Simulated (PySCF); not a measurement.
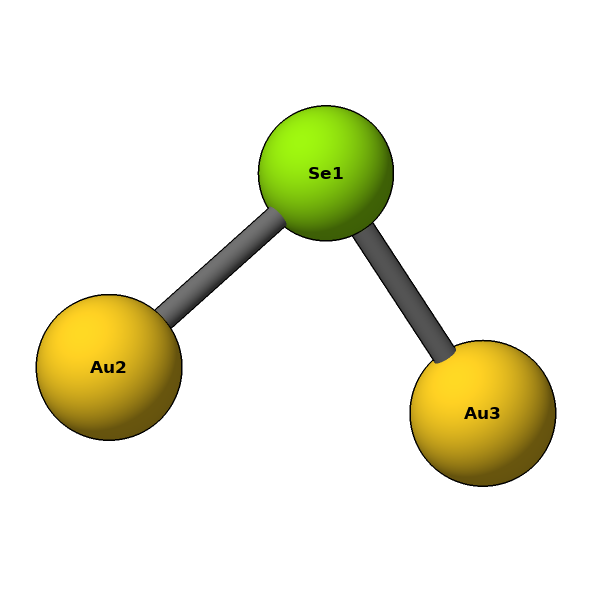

The atoms are numbered. The species is neutral and a spin singlet. The geometry was computed by an optimisation with PBE0/def2-TZVP with core potentials.

Give the bond lengths.

```tsv
bond	length (Å)
Se1–Au2	2.353
Se1–Au3	2.353
```

The search tried a few shapes and spins; others may lie lower.

The calculation behind this (3 atoms in its input) took 43 s of wall time on 4 threads of Arm Neoverse V2. The host was shared with other jobs.
